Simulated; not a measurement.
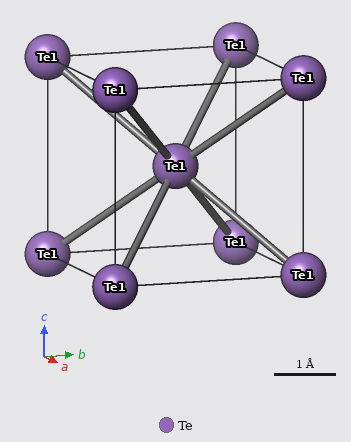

*The structure as given in the input (ball-and-stick view of the cell 2 times as large as that of the calculation, set on its symmetry axes, seen slightly off an axis; atoms are numbered from 1 in the order of the input). An atom can appear more than once, as a periodic image.*

Near neighbours in the periodic cell (some may lie outside the picture): Te has 8 Te at 2.87 Å.

Single-point calculation, with input and output: Te

System: Te (1 atom in the cell).
Method: DFT, LDA, plane waves, PAW.

## Input
```yaml
crystal:
  lattice:
    - [-1.6553194919, 1.6553194919, 1.6553194919]
    - [1.6553194919, -1.6553194919, 1.6553194919]
    - [1.6553194919, 1.6553194919, -1.6553194919]
  atoms:
    - { symbol: Te, position: [0.0, 0.0, 0.0] }
kpoints:
  mp_grid: { grid: [15, 15, 15] }
  band_path:
    path:
      - [0.0, 0.0, 0.0]
      - [0.5, -0.5, 0.5]
      - [0.0, 0.0, 0.5]
      - [0.0, 0.0, 0.0]
      - [0.25, 0.25, 0.25]
      - [0.5, -0.5, 0.5]
      - [0.25, 0.25, 0.25]
      - [0.0, 0.0, 0.5]
    npoints: 8
scf:
  occupations: { method: fermi_dirac, width: 0.1 }
  max_iter: [1, 2]
hamiltonian:
  xc: lda
  pseudopotentials: { kind: paw }
output:
  forces: true
  stress: true
  eigenvalues: true
  populations: true
```

Launch command:
```bash
dft run input.yaml --threads 1 --pin off --max-ram 2048MiB --backend cpu --events-out ev --progress --plain --runs-dir out
```

## Output
```
Error: YAML parse error: error: line 23 column 13: expected string scalar
  --> <input>:23:13
   |
21 | scf:
22 |   occupations: { method: fermi_dirac, width: 0.1 }
23 |   max_iter: [1, 2]
   |             ^ expected string scalar
24 | hamiltonian:
25 |   xc: lda
   |
```

## What the run reported

- outcome: refused by the program
- space group (tolerance 0.01 Å): Im-3m (229)
- hardware: 1 thread of Arm Neoverse V1, 112 GiB of memory available, shared host

This input holds a deliberate fault: a value of the wrong type. The program refused the input: “YAML parse error: error: line 23 column 13: expected string scalar --> <input>:23:13 | 21 | scf: 22 | occupations: { method: fermi_dirac, width: 0.1 } 23 | max_iter: [1, 2] | ^ expected string scalar 24 | hamiltonian: 25 | xc: lda |”

Time and hardware: the run behind this lasted 0.02 s of wall time on one thread of Arm Neoverse V1. The machine was shared with other jobs. The program was a development build.
